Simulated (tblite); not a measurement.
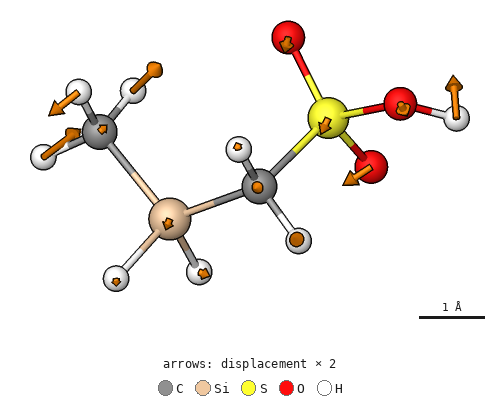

A relaxation of C2H8O3SSi. The starting structure is drawn; orange arrows show the displacements, 2 times their true length. The two geometries are superimposed by the best rigid fit.

A ball-and-stick model, seen at a tilt.

All numbers below come from tblite 0.8.0, GFN2-xTB geometry optimisation, gas phase. 

What did the optimiser do to the structure, and how much energy did it gain?

After 97 geometry steps the energy has fallen by 27.3 kJ/mol. The atom that moves furthest after the best rigid fit is an H atom (0.54 Å). By element the largest moves are H 0.54 Å, O 0.28 Å, S 0.15 Å, C 0.11 Å, Si 0.10 Å. Near-neighbour distances that change, for instance: C–Si 1.814 → 1.903 Å, C–Si 1.843 → 1.892 Å, C–S 1.790 → 1.757 Å, H–O 0.990 → 0.958 Å. Among the angles between lasting bonds that change: C–Si–C 115.8° → 108.8°, O–S–O 123.1° → 117.1°, Si–C–S 109.2° → 104.3°. Groups turn about O–S by about 30°, C–Si by about 25°.

The GFN2-xTB geometry optimisation behind this (15 atoms in its input) took 1.9 s of wall time on one thread of Intel Xeon at 2.5 GHz, with a peak memory of 0.18 GiB. The host was shared with other jobs.
